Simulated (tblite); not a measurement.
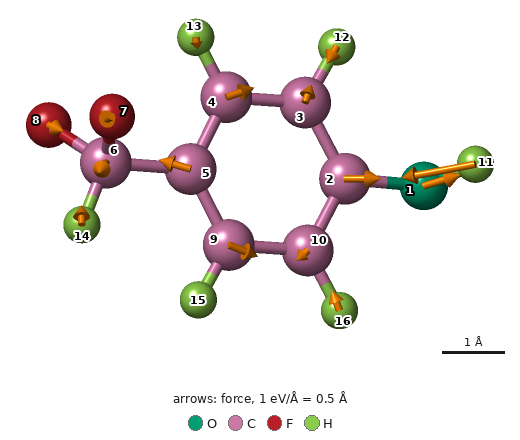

Starting geometry of C7H6F2O with the computed forces as orange arrows. Style: ball-and-stick. Shown at a tilt.

Computed with tblite 0.8.0, GFN2-xTB geometry optimisation, gas phase. 

**What follows when this structure is relaxed?**

It isn't relaxed: the largest force vector, on H11, is 2.54 eV/Å. The final displacements follow the starting forces only in part (cosine between the two patterns 0.42). The energy falls by 0.538 eV in 58 geometry steps. The atom that moves furthest after the best rigid fit is H11 (0.83 Å). Largest moves by element: H 0.83 Å, O 0.21 Å, C 0.16 Å, F 0.15 Å. Near-neighbour distances that change, for instance: O1–H11 1.031 → 0.965 Å, C6–F7 1.399 → 1.362 Å, O1–C2 1.391 → 1.354 Å, C6–H14 1.126 → 1.101 Å. Bond angles that change, for instance: C2–O1–H11 121.4° → 110.2°, C5–C6–F7 107.8° → 111.2°, F7–C6–H14 104.0° → 107.5°. Groups turn about O1–C2 by about 70°. Cost: 1.2 s on 1 thread of Intel(R) Xeon(R) Processor @ 2.50GHz (shared host).
